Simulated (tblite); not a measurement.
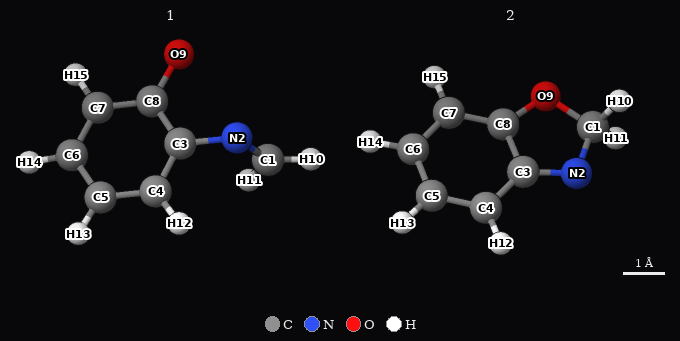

Two geometries of C7H6NO (multiplicity 2), drawn at one scale. One is the start of a relaxation, the other its converged end. Style: ball-and-stick. Shown from a free direction.

Theory: GFN2-xTB geometry optimisation, gas phase in tblite. 

Q: Which one is relaxed?

A: Structure 2 is the relaxed one. H10 moves most after the best rigid fit: 1.67 Å. Largest moves by element: H 1.67 Å, O 1.26 Å, N 0.97 Å, C 0.91 Å. Some distances before and after: C1–O9 3.411 → 1.439 Å, C1–C8 3.198 → 2.212 Å, N2–C3 1.424 → 1.320 Å, C1–N2 1.310 → 1.409 Å. New bonds form, among them: C1–O9 (3.41 → 1.44 Å). Among the angles between lasting bonds that change: N2–C1–H10 123.6° → 111.2°, N2–C3–C4 118.1° → 130.5°, C3–C8–O9 120.2° → 108.8°. Groups turn about N2–C3 by about 95°. Over 217 geometry steps the energy falls by 54.8 kcal/mol.

Run time: the GFN2-xTB geometry optimisation behind this (15 atoms in its input) took 1.2 s (wall time) on one thread of Arm Neoverse V2, with a peak memory of 0.18 GiB. The host was shared, so the time is rough.
